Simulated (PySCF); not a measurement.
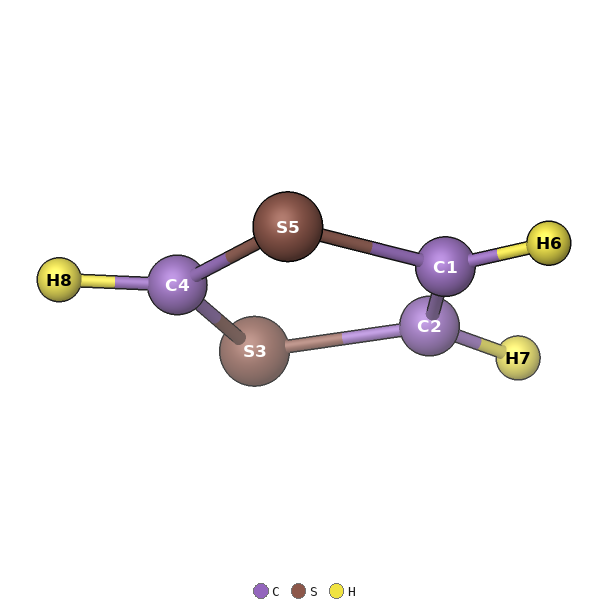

Distant atoms are faded towards the background colour. Charge +1, singlet. The geometry was computed by an optimisation with PBE0-D3(BJ)/def2-SVP. No frequency run is at hand to confirm it as a minimum.

**How is the 5-membered ring C1–C2–S3–C4–S5 puckered?**

It is planar. The Cremer–Pople amplitude Q is 0.00 Å.

**Give the torsion angles round the ring, beginning with the bond from its second to its third atom.**

0°, 0°, 0°, 0°, 0°.

Cost: the PBE0-D3(BJ)/def2-SVP geometry optimisation behind this (8 atoms in its input) took 53 s on one thread (processor not recorded).
